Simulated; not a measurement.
**PBE/STO-3G run of BrNO (nitrosyl bromide)**

Aim: the electronic atomisation energy of BrNO (nitrosyl bromide) at PBE/STO-3G, from 4 runs. 

Program for the calculation: unnamed code.

### Step 1. Starting point

BrNO has 3 atoms, charge 0, and is taken as a singlet. As SMILES, `O=NBr`. The coordinates come from a PBE0-D4/def2-TZVP relaxation.

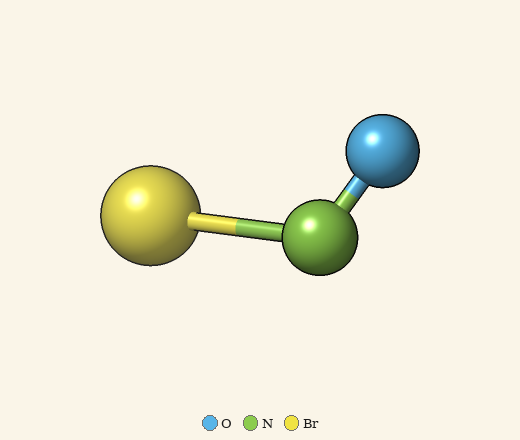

The structure, seen from a chosen angle (oxygen blue, nitrogen green, bromine yellow).

### Step 2. The energy at PBE/STO-3G

The input, job.yaml:

```yaml
crystal:
  periodic: [false, false, false]
  atoms:
    - {symbol: O, position_ang: [0.941780, -0.646800, 0.448530]}
    - {symbol: "N", position_ang: [-0.044940, -0.636480, -0.092930]}
    - {symbol: Br, position_ang: [-0.896840, 1.283280, -0.355590]}
basis:
  gaussian:
    orbitals: STO-3G
hamiltonian:
  xc: pbe
accuracy: high
```

On the command line:

```bash
$ dft run job.yaml --threads 1 --pin off --max-ram 3480MiB --events-out events.jsonl --progress --plain --runs-dir runs
```

The program printed:

```text
Warning: RAYON_NUM_THREADS=1 ignored (pool sized by the plan → 1); use --threads N
Functional definition: PBE
  name "PBE"
  parameter kappa = 0.804
  parameter beta = 0.06672455060314922
  exchange = pbe_x(kappa = kappa, mu = beta*pi^2/3)
  correlation = pbe_c(beta = beta)
394 factors; integrals over basis functions are off by at most 4.4e-8 eV
mean field evaluation 1: about -72748.4170 eV, gradient 2.1e1 eV
mean field evaluation 2: about -72678.1643 eV, gradient 7.6e1 eV
mean field evaluation 4: about -72750.3332 eV, gradient 1.7e1 eV
mean field evaluation 8: about -72750.9089 eV, gradient 1.1e1 eV
mean field evaluation 16: about -72751.6367 eV, gradient 2.6e-8 eV
mean field -72751.63670973 eV, -2673.5733362522 hartree, gradient 2.2e-8 eV, S^2 0.000000; 0 other end points of the search recorded, 0 dependent functions left out
reference -72751.63671081 eV, -2673.5733362919 hartree; 25, 25 occupied and 3, 3 virtual orbitals, 394 factors
Total energy: -72751.63671081 eV, -2673.5733362919 hartree
```

Wall time 1.2 s (1 thread of Intel Xeon Platinum 8375C at 2.90GHz (Ice Lake), shared host); peak memory 0.11 GiB.

### Step 3. The Br atom at the same level

The input, job.yaml:

```yaml
crystal:
  periodic: [false, false, false]
  atoms:
    - symbol: Br
      position_ang: [0.000000, 0.000000, 0.000000]
basis:
  gaussian:
    orbitals: STO-3G
magnetization:
  spin_polarized: true
  initial_magnetization: 1
hamiltonian:
  xc: pbe
accuracy: high
```

Run the same way, it converges to -2545.50147 Eh (log not shown).

### Step 4. The N atom

The input, molecule.yaml:

```yaml
crystal:
  periodic: [false, false, false]
  atoms:
    - {symbol: N, position_ang: [0.000000, 0.000000, 0.000000]}
basis:
  gaussian:
    orbitals: STO-3G
magnetization:
  spin_polarized: true
  initial_magnetization: 3
hamiltonian:
  xc: pbe
accuracy: high
```

Run the same way, it converges to -53.81470 Eh (log not shown).

### Step 5. The O atom, same level

The input, molecule.yaml:

```yaml
crystal:
  periodic: [false, false, false]
  atoms:
    - {symbol: O, position_ang: [0.000000, 0.000000, 0.000000]}
basis:
  gaussian:
    orbitals: STO-3G
magnetization:
  spin_polarized: true
  initial_magnetization: 2
accuracy: high
hamiltonian:
  xc: {name: PBE}
```

Run the same way, it converges to -73.94877 Eh (log not shown).

### Step 6. Outcome

At PBE/STO-3G:

```
                     quantity           value
       molecule: total energy  -2673.57334 Eh
        Br atom: total energy  -2545.50147 Eh
                Br atom: ⟨S²⟩           0.750
         N atom: total energy    -53.81470 Eh
                 N atom: ⟨S²⟩           3.750
         O atom: total energy    -73.94877 Eh
                 O atom: ⟨S²⟩           2.000
electronic atomisation energy        8.392 eV
```

What this shows: Taking the molecule apart into free atoms costs 8.39 eV (194 kcal/mol), before zero-point energy and without spin-orbit coupling.
